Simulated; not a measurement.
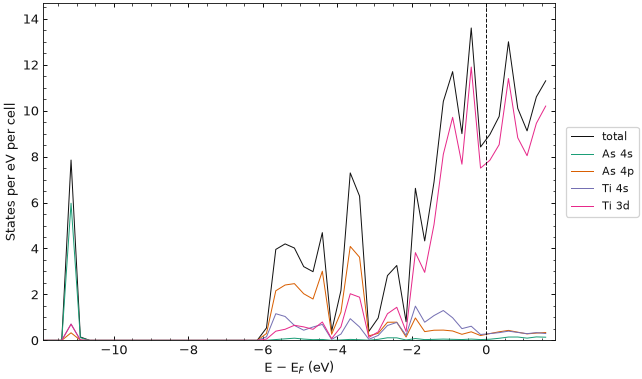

Density of states. Energies are counted from the Fermi level. The partial curves are projected on Löwdin-orthogonalised atomic shells.

The input:

```
crystal:
  lattice:
    - [6.063117, 0.534684, -1.006965]
    - [0.10302, 5.346285, -0.412342]
    - [0.320975, 0.822846, 4.714231]
  atoms:
    - { symbol: As, position: [0.252702, 0.143363, 0.659253] }
    - { symbol: As, position: [0.023047, 0.500475, 0.267951] }
    - { symbol: Ti, position: [0.179328, 0.935086, 0.210063] }
    - { symbol: Ti, position: [0.7154, 0.816553, 0.960997] }
    - { symbol: Ti, position: [0.122922, 0.682789, 0.734435] }
    - { symbol: Ti, position: [0.880286, 0.280732, 0.842887] }
    - { symbol: Ti, position: [0.530172, 0.586865, 0.510124] }
    - { symbol: Ti, position: [0.478083, 0.277702, 0.077541] }
kpoints:
  mp_grid: { grid: [3, 4, 4], shift: [0.5, 0.0, 0.5] }
magnetization:
  spin_polarized: false
scf:
  occupations: { method: fermi_dirac }
  lower_state_search: "off"
  max_iter: 200
hamiltonian:
  pseudopotentials: { kind: paw }
  xc: r2scan
basis:
  ecutwfc: 500
  fft_grid_basis: typed
output:
  forces: true
  stress: true
  eigenvalues: true
  bader: true
  populations: true
  elf: true
  write_potential: true
  volumetric_format: npy
  dos:
    e_range: [-12, 8]
    de: 0.05
    projected: { site_lists: { As: [As], Ti: [Ti] } }
checkpoint:
  read: saved_state
```

Question: Metal or insulator, and how many states lie at the Fermi level?

Answer: It is a metal. The density of states at the Fermi level is about 8.7 per eV and cell (mean within 0.25 eV), or 1.1 per atom.

Question: Which states dominate at the Fermi level?

Answer: By projected weight, the states within 0.3 eV of the Fermi level are Ti 3d almost alone.

The atoms aren't at rest in this cell (largest force 2.0 eV/Å), so the relaxed material can differ.

Time and hardware: the run behind this (8 atoms in its input) took 3 min of wall time on 2 threads (processor not recorded). The program was a development build.
